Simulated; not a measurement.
# Single-point calculation, with input and output: EuHg$_{2}$

- system: EuHg$_{2}$ (P6/mmm, 3 atoms in the cell)
- method: DFT, PBEsol, plane waves, PAW, spin-polarised

The structure was built on a prototype by a generator; it need not be a known phase. Figures and captions count atoms from 1; the log counts them from 0 in places.

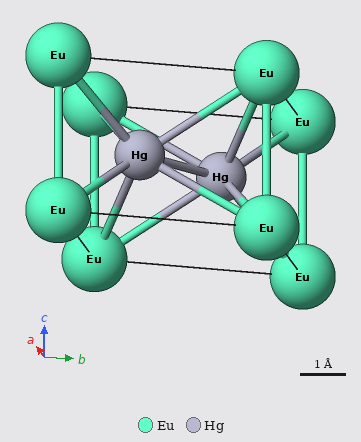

The structure (ball-and-stick view of the cell of the calculation, seen at an oblique angle). An atom can appear more than once, as a periodic image.

Key numbers

| quantity | value |
| --- | --- |
| outcome | converged |
| space group (tolerance 0.01 Å) | P6/mmm (191) |
| electrons treated | 57 |
| free energy | −36002.1747 eV |
| Fermi energy | 14.855 eV |
| gap on the k-point mesh | none (metallic) |
| net moment of the cell | 6.96 μB |
| integrated absolute moment | 6.99 μB |
| pressure | 0.00 GPa |
| largest force (length of the vector) | under 0.001 eV/Å |
| hardware | 8 threads of Intel Xeon (Granite Rapids), 32 GiB of memory available, shared host |
| wall time | 4.6 s (CPU time 31 s) |
| peak memory | 0.64 GiB |

Remarks

Settings chosen away from the usual ones: scf.eigensolver.kind set to davidson; basis.precision set to f64; scf.initial_density.chi_scale set to 0.1. Spin–orbit coupling is left out, which matters for Hg.

Input
```yaml
crystal:
  lattice:
    - [4.9522987987, -3.2e-09, 0.0]
    - [-2.4761493965, 4.2888165684, 0.0]
    - [0.0, 0.0, 3.5306420704]
  atoms:
    - { symbol: Eu, position: [0.0, 0.0, 0.0], spin: 7.51 }
    - { symbol: Hg, position: [0.3333333333, 0.6666666667, 0.5] }
    - { symbol: Hg, position: [0.6666666667, 0.3333333333, 0.5] }
basis:
  ecutwfc: 420
  precision: f64
kpoints:
  mp_grid: { grid: [9, 9, 10] }
hamiltonian:
  xc: pbesol
scf:
  occupations: { method: gaussian, width: 0.05 }
  lower_state_search: "off"
  eigensolver: { kind: davidson }
  initial_density: { chi_scale: 0.1 }
output:
  forces: true
  eigenvalues: true
  stress: true
magnetization:
  spin_polarized: true
```

Command:
```bash
dft run input.yaml --threads 8 --pin off --max-ram 14336MiB --backend cpu --events-out ev --progress --plain --runs-dir out
```

Output
```
Engine: dft, x86_64-unknown-linux-gnu
Pseudopotentials: kind: paw
Pseudopotential: Eu, paw, valence charge 17, recommended cutoff 420 eV (normal), Eu.paw
Pseudopotential: Hg, paw, valence charge 20, recommended cutoff 420 eV (normal), Hg.paw
Functional definition: PBEsol
  exchange = pbesol_x
  correlation = pbesol_c
Crystal: 3 atoms, lattice volume = 74.989 Å³
Basis set: ecut = 420 eV, 1469 PW (Γ), exchange–correlation on 72×72×48 points (8 copies of the dense FFT grid, shifted against one another)
Bands: 39, of which v1, the nominal top of the filled ones, is band 29 counted from 1 (28 counted from 0)
Symmetry: 24 space group operations
Space group: P6/mmm (ITA 191), of the structure as read, at distance tolerance 4.2e-5 Å
Magnetic group: BNS 191.233 (UNI 1463), of the structure as read, at distance tolerance 4.2e-5 Å
k-points: 72 of 810
Non-local potential: Eu, projectors of the file, l = 0: 3, l = 1: 2, l = 2: 2, l = 3: 3
Non-local potential: Hg, projectors of the file, l = 0: 3, l = 1: 2, l = 2: 2, l = 3: 1
PAW form: soft (Blöchl's): semilocal exchange-correlation on the pseudo side does not see the compensation charge
PAW frozen core: Eu, regenerated for the run's functional, and the local potential with it (the file was generated under x = pbe(κ = 0.804, μ = 0.2195149727645171), c = pbe(β = 0.06672455060314922))
PAW frozen core: Hg, regenerated for the run's functional, and the local potential with it (the file was generated under x = pbe(κ = 0.804, μ = 0.2195149727645171), c = pbe(β = 0.06672455060314922))
PAW one-centre angular grid: Eu, 590 points (default); XC on 64 Gauss nodes
PAW one-centre angular grid: Hg, 590 points (default); XC on 64 Gauss nodes
Initial density: superposition of atomic densities (chi_scale 0.1, normalization cell)
Starting moments: Σ|m| = 7.51 μB on 1 of 3 sites
Initial wavefunctions: pseudopotential atomic-orbital guess
Functional: x = pbesol(κ = 0.804, μ = 0.12345679012345678), c = pbesol(β = 0.046)
iter 1 solved again at ethr=1.56e-2 eV; its pass at ethr=1.00e-1 eV (dr2=8.88e0 eV) is discarded
SCF iter   1: F=—  HF=-36001.631819 eV  |F-HF|=—  |Δ(HF+E_count)|=         —  Δρ=2.29e-1 (↑2.29e-1 ↓1.63e-1)  dr2=8.84e0  dr2_m=2.59e1  M=7.807 μB ∫|m|=7.872 μB  β_m=1.00  ethr=1.56e-2  ⟨swp⟩=2.1  Hψ=25438  notcnv=0
preconditioner: auto → Kerker (q_TF=auto, 2.606 Å⁻¹)  [metal: Δε(μ)=0.004 eV  Ē_g=9.644 eV  σ=0.050 eV  W_gap=0.05  n_scr=26 (ndim 8)  ℏωp=26.8 eV  f_vac=0.000  D(μ)=2.20/eV (n_scr^D=8)]
spin=Collinear: Kerker preconditioning applied to the charge; magnetization (m = ρ↑ − ρ↓) channel mixes plain (no charge-response kernel on spin).
SCF iter   2: F=—  HF=-35995.528861 eV  |F-HF|=—  |Δ(HF+E_count)|=    6.10e0  Δρ=4.45e-2 (↑4.45e-2 ↓2.63e-2)  dr2=2.47e0  dr2_m=6.38e-1  M=7.467 μB ∫|m|=7.509 μB  β_m=1.00  ethr=1.55e-2  ⟨swp⟩=3.2  Hψ=13214  notcnv=0  defer=2
SCF iter   3: F=—  HF=-35997.618988 eV  |F-HF|=—  |Δ(HF+E_count)|=    2.09e0  Δρ=8.85e-3 (↑8.85e-3 ↓7.94e-3)  dr2=3.46e-1  dr2_m=9.23e-3  M=7.170 μB ∫|m|=7.199 μB  β_m=0.30  ethr=4.34e-3  ⟨swp⟩=3.7  Hψ=12620  notcnv=0  defer=6
SCF iter   4: F=—  HF=-35999.830238 eV  |F-HF|=—  |Δ(HF+E_count)|=    2.21e0  Δρ=1.02e-2 (↑1.02e-2 ↓6.02e-3)  dr2=2.11e-1  dr2_m=9.07e-3  M=7.186 μB ∫|m|=7.212 μB  β_m=1.00  ethr=6.07e-4  ⟨swp⟩=3.8  Hψ=15002  notcnv=0  defer=5
SCF iter   5: F=—  HF=-36001.093580 eV  |F-HF|=—  |Δ(HF+E_count)|=    1.26e0  Δρ=2.84e-2 (↑2.84e-2 ↓4.28e-3)  dr2=4.53e-1  dr2_m=1.58e-1  M=6.861 μB ∫|m|=6.888 μB  β_m=0.30  ethr=3.69e-4  ⟨swp⟩=4.5  Hψ=14744  notcnv=0  defer=2
SCF iter   6: F=—  HF=-36001.714354 eV  |F-HF|=—  |Δ(HF+E_count)|=   6.21e-1  Δρ=1.56e-2 (↑1.56e-2 ↓2.94e-3)  dr2=2.30e-1  dr2_m=3.10e-2  M=7.118 μB ∫|m|=7.141 μB  β_m=1.00  ethr=3.69e-4  ⟨swp⟩=4.1  Hψ=14461  notcnv=0
SCF iter   7: F=—  HF=-36001.974899 eV  |F-HF|=—  |Δ(HF+E_count)|=   2.61e-1  Δρ=8.65e-3 (↑8.65e-3 ↓1.97e-3)  dr2=3.84e-2  dr2_m=1.80e-2  M=6.925 μB ∫|m|=6.955 μB  β_m=0.30  ethr=3.69e-4  ⟨swp⟩=4.1  Hψ=13542  notcnv=0
SCF iter   8: F=—  HF=-36002.074341 eV  |F-HF|=—  |Δ(HF+E_count)|=   9.94e-2  Δρ=5.32e-3 (↑5.32e-3 ↓1.28e-3)  dr2=1.67e-2  dr2_m=6.54e-3  M=6.936 μB ∫|m|=6.966 μB  β_m=1.00  ethr=6.73e-5  ⟨swp⟩=2.5  Hψ=11025  notcnv=0
iter 9 solved again at ethr=5.11e-7 eV; its pass at ethr=2.93e-5 eV (dr2=2.91e-4 eV) is discarded
SCF iter   9: F=—  HF=-36002.137490 eV  |F-HF|=—  |Δ(HF+E_count)|=   6.31e-2  Δρ=1.43e-3 (↑9.93e-4 ↓1.43e-3)  dr2=2.46e-4  dr2_m=9.89e-4  M=6.954 μB ∫|m|=6.986 μB  β_m=1.00  ethr=5.11e-7  ⟨swp⟩=3.4  Hψ=22148  notcnv=0
eigensolver tolerance schedule: the retry pair's looser diagonalisation over-reported the residual by 0.18 of it (diagonalisation noise at 0.19 of the residual, at the tolerance the schedule requests for it); recorded, not acted on — ethr = c·dr2/N_el stays at c = 1.0e-1
SCF iter  10: F=—  HF=-36002.151804 eV  |F-HF|=—  |Δ(HF+E_count)|=   1.43e-2  Δρ=2.09e-3 (↑2.09e-3 ↓1.80e-4)  dr2=2.77e-3  dr2_m=8.05e-4  M=6.970 μB ∫|m|=7.003 μB  β_m=1.00  ethr=4.32e-7  ⟨swp⟩=3.7  Hψ=11837  notcnv=0
SCF iter  11: F=—  HF=-36002.162899 eV  |F-HF|=—  |Δ(HF+E_count)|=   1.11e-2  Δρ=5.83e-4 (↑5.83e-4 ↓2.08e-4)  dr2=1.21e-4  dr2_m=1.03e-4  M=6.955 μB ∫|m|=6.987 μB  β_m=0.30  ethr=4.32e-7  ⟨swp⟩=3.5  Hψ=12511  notcnv=0  defer=1
SCF iter  12: F=—  HF=-36002.168735 eV  |F-HF|=—  |Δ(HF+E_count)|=   5.84e-3  Δρ=6.73e-4 (↑6.73e-4 ↓2.13e-4)  dr2=4.92e-4  dr2_m=5.38e-5  M=6.963 μB ∫|m|=6.995 μB  β_m=1.00  ethr=2.13e-7  ⟨swp⟩=3.8  Hψ=11600  notcnv=0
SCF iter  13: F=—  HF=-36002.171950 eV  |F-HF|=—  |Δ(HF+E_count)|=   3.21e-3  Δρ=3.17e-4 (↑3.17e-4 ↓1.39e-4)  dr2=1.28e-4  dr2_m=1.16e-5  M=6.960 μB ∫|m|=6.992 μB  β_m=0.30  ethr=2.13e-7  ⟨swp⟩=3.0  Hψ=10836  notcnv=0
Mixer restart at iter 13: flushing history
spin-set hold released at iteration 13 (settled: charge residual and site-moment steps within their bounds): the magnetisation degrees of freedom join the quasi-Newton model from the next iteration; the mixer history was flushed
SCF iter  14: F=—  HF=-36002.173305 eV  |F-HF|=—  |Δ(HF+E_count)|=   1.36e-3  Δρ=2.70e-4 (↑2.70e-4 ↓1.43e-4)  dr2=1.08e-5  dr2_m=2.87e-5  M=6.956 μB ∫|m|=6.989 μB  β_m=0.51  ethr=2.13e-7  ⟨swp⟩=3.0  Hψ=10641  notcnv=0
SCF iter  15: F=—  HF=-36002.174804 eV  |F-HF|=—  |Δ(HF+E_count)|=   1.50e-3  Δρ=1.61e-3 (↑1.61e-3 ↓1.32e-4)  dr2=2.02e-3  dr2_m=4.03e-4  M=6.967 μB ∫|m|=7.000 μB  β_m=0.51  ethr=1.89e-8  ⟨swp⟩=4.5  Hψ=13674  notcnv=0
SCF iter  16: F=—  HF=-36002.174696 eV  |F-HF|=—  |Δ(HF+E_count)|=   1.09e-4  Δρ=4.07e-4 (↑4.07e-4 ↓6.78e-5)  dr2=8.27e-5  dr2_m=3.78e-5  M=6.954 μB ∫|m|=6.987 μB  β_m=0.75  ethr=1.89e-8  ⟨swp⟩=4.4  Hψ=13586  notcnv=0
SCF iter  17: F=—  HF=-36002.174697 eV  |F-HF|=—  |Δ(HF+E_count)|=   1.46e-6  Δρ=2.83e-4 (↑2.83e-4 ↓1.85e-5)  dr2=5.43e-5  dr2_m=1.48e-5  M=6.955 μB ∫|m|=6.987 μB  β_m=0.88  ethr=1.89e-8  ⟨swp⟩=3.0  Hψ=10028  notcnv=0
SCF iter  18: F=—  HF=-36002.174692 eV  |F-HF|=—  |Δ(HF+E_count)|=   4.77e-6  Δρ=2.73e-6 (↑2.28e-6 ↓2.73e-6)  dr2=2.34e-8  dr2_m=2.10e-9  M=6.956 μB ∫|m|=6.989 μB  β_m=0.77  ethr=1.89e-8  ⟨swp⟩=2.0  Hψ=20390  notcnv=0
SCF iter  19: F=-36002.174692 eV  HF=-36002.174692 eV  |F-HF|=1.94e-8  |Δ(HF+E_count)|=   1.93e-8  Δρ=5.47e-6 (↑5.47e-6 ↓1.94e-6)  dr2=2.89e-8  dr2_m=3.71e-9  M=6.956 μB ∫|m|=6.989 μB  ethr=4.11e-11  ⟨swp⟩=4.2  Hψ=11211  notcnv=0
SCF 1 converged in 19 iterations: F = -36002.174692 eV  dr2 = 2.89e-8
  Residual-converged pass: ⟨swp⟩=2.8  Hψ=8611  notcnv=0  max |occ|·‖R‖ = 6.6e-6 eV (tolerance 6.7e-6 eV)  dr2=2.90e-8  dr2_m=3.73e-9  dr2_onsite=1.42e-8  max |Δocc| = 4.6e-11
  greatest PAW one-centre occupation: 1.000 electrons in one spin orbital (limit 2), on the Eu atom at site 0 (counted from 0), in its partial waves of l = 0
```

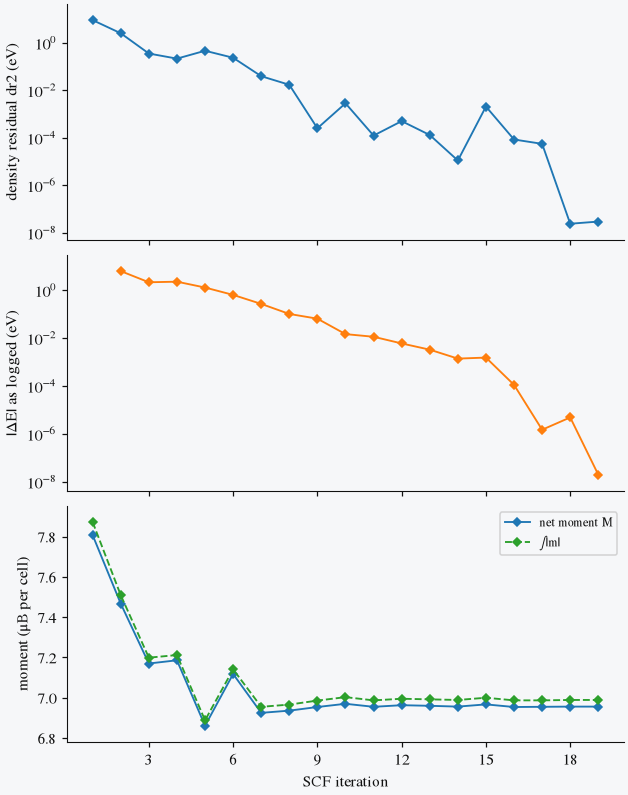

Convergence of the self-consistent field: density residual dr2, size of the energy change and magnetic moment against the SCF iteration. The residual falls unevenly and jumps up by a factor of two or more 4 times on the way down. The net moment goes from 7.8 to 7.0 μB per cell.

```
SCF converged after 19 iterations
Magnetization: 6.9563 μB (31.9782 up, 25.0218 down)
Absolute magnetization: 6.9906 μB (∫|ρ↑−ρ↓|, with the PAW one-centre terms)
Spin contamination: 0.0467 ħ² per cell (⟨S²⟩ above its minimum at these occupations)
Per-site moments (μB) at R_I (Å): [(6.791273750968674, 1.3861133195841338), (-0.0043413549894924085, 1.1794245558707366), (-0.0043413549894919115, 1.1794245558707366)]
Free energy (F): -36002.174692 eV
Harris-Foulkes:  -36002.174692 eV  (|F-HF|=1.94e-8)
Internal energy: -36002.171904 eV  (E = F + TS)
E sigma→0 (E₀):  -36002.173298 eV
Entropy (-TS):   -0.002789 eV (-0.930 meV/atom)
Fermi energy:    14.855141 eV
--- Per-component energies (eV) ---
  E_band       = -741.799666
  E_kinetic    = 1563.198462
  E_local      = -6959.112162  (includes V_loc(G=0)·N_el)
  E_nonlocal   = 619.889149
  E_hartree    = 2934.867377
  E_xc         = -617.502598
  E_vxc        = -730.606757  (∫ρ·V_xc dr)
  E_paw        = -25883.985480  (= ΣΔE_a)
  E_vpaw       = -1104.897804  (= ΣTr[D̂ρ^β])
  E_aug_tail   = 0.001762  (compensation charges beyond the density's cutoff)
  E_ewald      = -7660.772548
  E_core_change = 1.244134  (= ΣΔE_core)
  E_smearing   = -0.002789  (= −TS)
  E_closure    = 0.000000  (closes the sum)
  Σ components = -36002.174692   (vs F -36002.174692, Δ=0.00e0)
--- Forces (eV/Å), atoms counted from 1 ---
  atom   1  Eu     0.00000000     0.00000000     0.00000000
  atom   2  Hg    -0.00000000     0.00000000     0.00000000
  atom   3  Hg     0.00000000    -0.00000000     0.00000000
  max |Σ_I F_I| component: 9.25e-18 eV/Å
--- Stress (GPa, compression-positive) ---
        0.004371       0.000000       0.000000
        0.000000       0.004371       0.000000
        0.000000       0.000000      -0.007905
  P = ⅓ Tr σ = 0.0003 GPa (0.003 kbar)
--- Band table (eV; the first three rows and the last of 144) ---
  k-point 0 ↑: bands = ["-100.5427", "-100.5384", "-48.9379", "-48.9379", "-48.9003", "-48.8897", "-48.8775", "-48.8775", "-26.5114", "-5.2698", "-5.2698", "-5.0435", "6.1298", "7.0016", "7.3027", "7.3027", "7.4922", "7.4922", "7.6654", "7.6654", "7.6875", "8.1660", "8.1660", "14.0914", "14.1970", "14.1970", "14.4288", "14.4288", "14.5205", "14.5517", "14.5609", "14.5609", "15.0653", "15.4292", "19.2485", "19.2485", "19.8001", "19.8001", "20.1300"]
  k-point 1 ↑: bands = ["-100.5427", "-100.5384", "-48.9378", "-48.9378", "-48.9007", "-48.8901", "-48.8775", "-48.8775", "-26.5076", "-5.2625", "-5.2625", "-5.1078", "6.2127", "7.1212", "7.2979", "7.2979", "7.4513", "7.4513", "7.6501", "7.6501", "7.7669", "8.1526", "8.1526", "14.1274", "14.2709", "14.2709", "14.4382", "14.4382", "14.4682", "14.5526", "14.6654", "14.6654", "15.3254", "15.4712", "18.4239", "18.4239", "18.9001", "20.7098", "20.7098"]
  k-point 2 ↑: bands = ["-100.5427", "-100.5384", "-48.9377", "-48.9377", "-48.9020", "-48.8913", "-48.8774", "-48.8774", "-26.4976", "-5.2716", "-5.2432", "-5.2432", "6.3946", "7.2551", "7.2551", "7.3801", "7.3801", "7.5186", "7.6095", "7.6095", "7.9806", "8.1176", "8.1176", "14.2240", "14.3389", "14.3389", "14.4017", "14.4658", "14.4658", "14.5548", "15.1071", "15.1071", "15.5295", "15.6228", "17.5267", "17.5267", "17.6778", "21.6760", "21.6760"]
  k-point 71 ↓: bands = ["-100.5401", "-100.5401", "-48.9437", "-48.9082", "-48.9082", "-48.8990", "-48.8990", "-48.8725", "-23.4305", "-3.4593", "-2.9619", "-2.9619", "6.6471", "6.8714", "6.9818", "6.9818", "7.5411", "7.5411", "8.1533", "8.3263", "8.3263", "8.8144", "10.8725", "10.8725", "14.6653", "14.6653", "15.2210", "18.6212", "18.6212", "18.8248", "18.9269", "19.1820", "19.2170", "19.2427", "19.2427", "19.7576", "19.7576", "20.6319", "20.6319"]
```

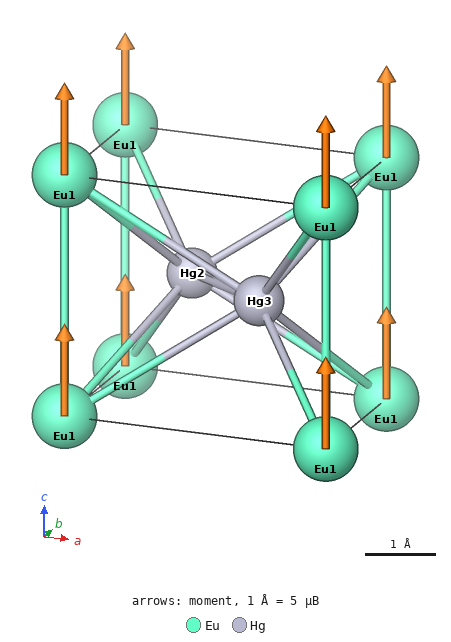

Magnetic moments of the sites as orange arrows (ball-and-stick view of the cell of the calculation, seen slightly off an axis; atoms are numbered from 1 in the order of the input); small moments hardly show. The run is collinear, so the axis drawn is arbitrary. Site moments: Eu1 (6.79 μB). They are counted near the atoms and needn't add up to the moment of the cell.

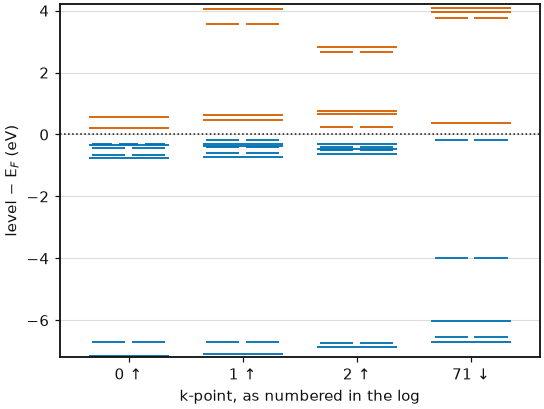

Kohn–Sham levels near the Fermi level (dotted) at the few k-points that the log prints; levels within 0.02 eV of each other stand side by side. The system is metallic on the full mesh.
